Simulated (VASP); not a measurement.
The VASP input:

INCAR:
```
ENCUT = 520.000000
SIGMA = 0.020000
EDIFF = 1.00e-07
GGA = PE
PREC = Accurate
IBRION = -1
ISIF = 2
ISMEAR = -1
NBANDS = 17
NELM = 120
NSW = 0
LASPH = .TRUE.
LCHARG = .FALSE.
LWAVE = .FALSE.
LREAL = .FALSE.
```

KPOINTS:
```
KPOINTS created by Atomic Simulation Environment
0
Gamma
6 6 6
0 0 0
```

POSCAR:
```
Pb Te
 1.0000000000000000
     0.0000000000000000    3.3985503205000001    3.3985503205000001
     3.3985503205000001    0.0000000000000000    3.3985503205000001
     3.3985503205000001    3.3985503205000001    0.0000000000000000
 Pb  Te
   1   1
Cartesian
  0.0000000000000000  0.0000000000000000  0.0000000000000000
  3.3985503205000001  3.3985503205000001  3.3985503205000001
```

System: TePb, space group Fm-3m, 2 atoms in the cell, rocksalt type, hydrostatic strain +4.0%.

Method: DFT, PBE, plane waves, PAW, 6×6×6 k mesh, 520 eV cutoff, Fermi-Dirac smearing of 0.02 eV (VASP 6.6.1).

What will the density of states look like?

There is a gap; over the k points computed it is 0.98 eV (direct among those points). The upper group of valence states starts about 3.4 eV under the valence-band top, with a gap beneath it; it holds about 6 electrons a cell.

Spin-orbit coupling is left out, which matters for Pb and Te.

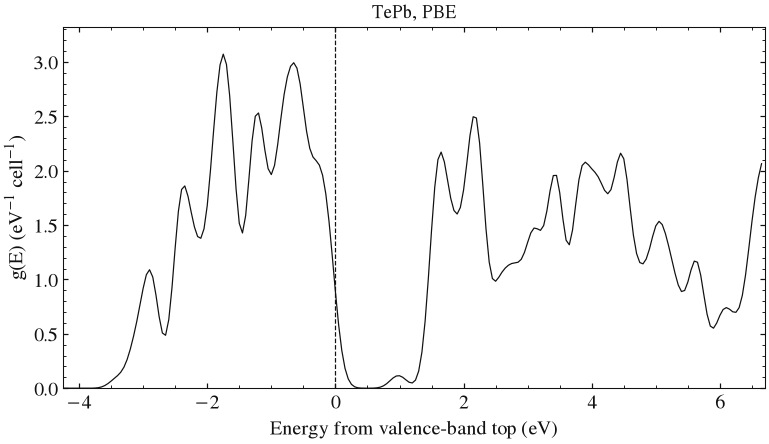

Density of states. Energies are counted from the top of the valence band. The curve is built from the levels of the k mesh with Gaussians 0.3 eV wide, which also blur the band edges.
